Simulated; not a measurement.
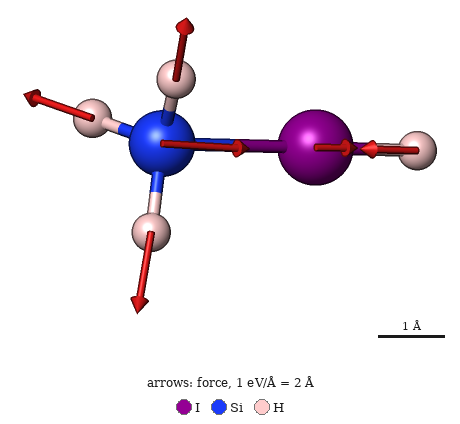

Starting geometry of SiH4I (multiplicity 2) with the computed forces as red arrows. The picture is a ball-and-stick view, seen at a tilt.

The reaction that was planned forms I1–H3 and breaks I1–Si2 (atoms numbered from 1 in input order).

Level of theory: UKS PBE0-D4/def2-SVP. Settings: held fixed: the distance between atoms 1 (I) and 3 (H), the distance between atoms 1 (I) and 2 (Si), counting from 1; force threshold 0.04 eV/Å; at most 150 steps.

Is this structure relaxed? If not, where do the atoms go?

Answer. It isn't relaxed: the largest force vector, on the Si atom, is 0.80 eV/Å. The final displacements follow the starting forces only in part (cosine between the two patterns 0.76). The largest move after the best rigid fit is that of an H atom, 0.036 Å. By element the largest moves are H 0.036 Å, I 0.019 Å, Si 0.017 Å. Near-neighbour distances that change, for instance: H–Si 1.455 → 1.490 Å. After 2 geometry steps the energy has fallen by 0.038 eV. Largest force component left free by the constraints: 0.54 eV/Å at the start, 0.0019 eV/Å at the end. The run took 3.6 s on 4 threads of Arm Neoverse V2, with other jobs on the host.
